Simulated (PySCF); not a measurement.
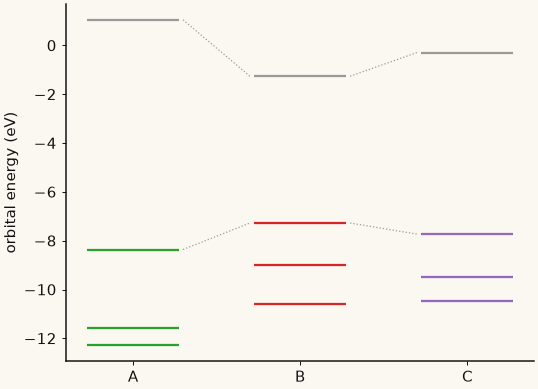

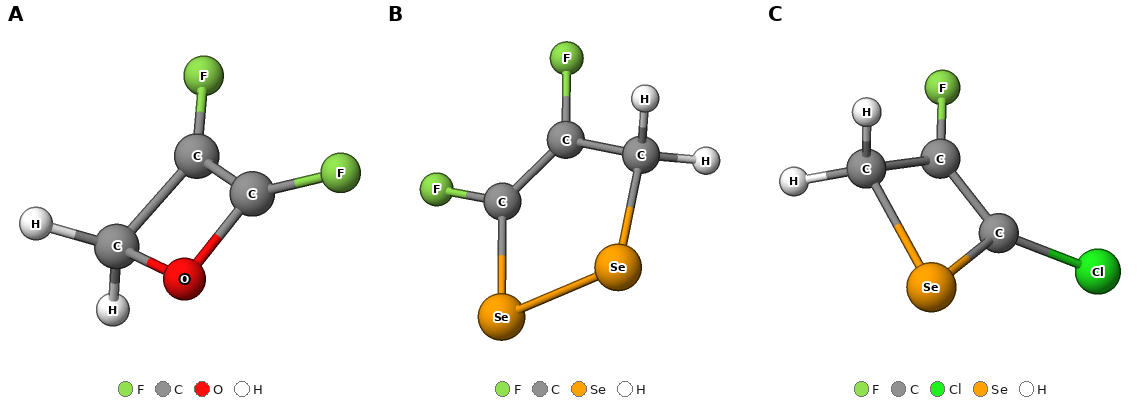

Related molecules: A is C₃H₂F₂O, SMILES FC1=C(F)OC1; B is C₃H₂F₂Se₂, SMILES FC1=C(F)[Se][Se]C1; C is C₃H₂ClFSe, SMILES FC1=C(Cl)[Se]C1. Frontier orbital energies, CAM-B3LYP/def2-SVPD in PySCF 2.14.0, at a GFN2-xTB geometry (no frequency check); drawn are at most three filled levels and, in grey, the LUMO with any level within 0.03 eV of it; dotted lines join the HOMOs and the LUMOs.

> What does the change do to the frontier levels?

From A to B the HOMO rises by 1.09 eV and the LUMO falls by 2.31 eV, so the separation goes from 9.41 to 6.01 eV. From A to C the HOMO rises by 0.63 eV and the LUMO falls by 1.34 eV, so the separation goes from 9.41 to 7.44 eV.

Limits of at least one run: empty levels above zero depend strongly on the basis; spin-orbit coupling is left out, and with Se it can shift these levels and split any degenerate set; the tight-binding geometry is rougher than a DFT one and adds to the error.

Run times: 3 timed runs behind this (TDDFT CAM-B3LYP/def2-SVPD; inputs of 8 to 9 atoms) took 28 to 79 s of wall time each, on one thread of Arm Neoverse N1. The hosts were shared, so the times are rough.
